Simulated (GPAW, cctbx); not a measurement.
# LiAl₃: does the functional change the density? PBE, LDA, revPBE and r²SCAN

LiAl₃, cubic, space group Pm3̄m (No. 221), with a = 4.029 Å. The same cell was run with PBE, LDA, revPBE and r²SCAN in GPAW, and the bars show how far three structure factors of the conventional cell lie from those by PBE. The cell and the atoms were relaxed with PBE first. Core electrons are frozen as in free atoms, for r²SCAN as in those by PBE.

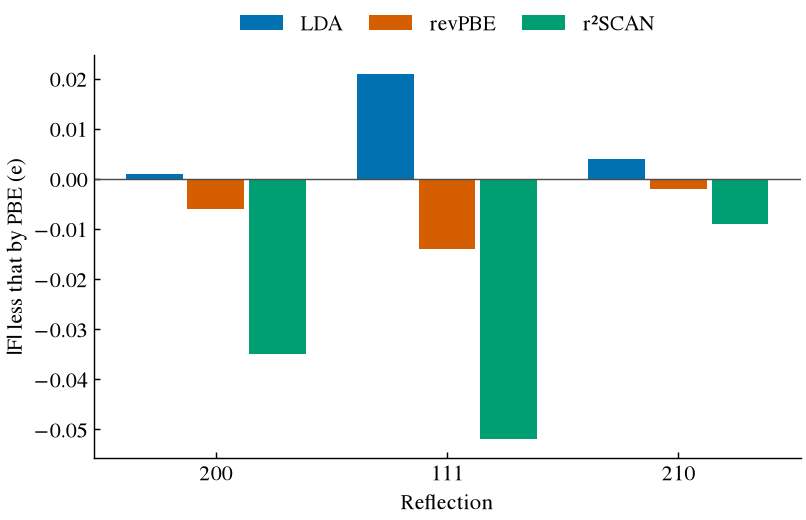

| functional | F(200) (e) | F(111) (e) | F(210) (e) |
| --- | --- | --- | --- |
| PBE | 26.763 | 28.287 | 6.487 |
| LDA | 26.764 | 28.308 | 6.491 |
| revPBE | 26.757 | 28.273 | 6.485 |
| r²SCAN | 26.728 | 28.235 | 6.478 |

The largest difference is −0.052 e, by r²SCAN on 111. For comparison, bonding itself changes |F| of 111 by −0.223 e with PBE, so the choice of functional is a small correction to it. The run says nothing on whether this crystal structure is the stable one.

Unless a measurement is named, the values are calculated.

Measured cost of the runs behind these results (LiAl3), on shared hosts:

| program | run | level | atoms | k-mesh | cutoff | hardware | runs | wall time |
| --- | --- | --- | --- | --- | --- | --- | --- | --- |
| GPAW | SCF and density | PBE | 4 | 6×6×6 | 550 eV | 4 MPI ranks of Arm Neoverse N1 | 1 | 8.3 s |
| cctbx | structure factors | – | – | – | – | 1 thread of Arm Neoverse N1 | 4 | 0.4 to 0.49 s each |
| GPAW | SCF and density | LDA | 4 | 6×6×6 | 550 eV | 4 MPI ranks of Arm Neoverse N1 | 1 | 8.5 s |
| GPAW | SCF and density | revPBE | 4 | 6×6×6 | 550 eV | 4 MPI ranks of Arm Neoverse N1 | 1 | 9.1 s |
| GPAW | SCF and density | r2SCAN | 4 | 6×6×6 | 550 eV | 4 MPI ranks of Arm Neoverse N1 | 1 | 20 s |

Each time is that of one step. Some steps read the files of earlier runs, which need not all be listed here.
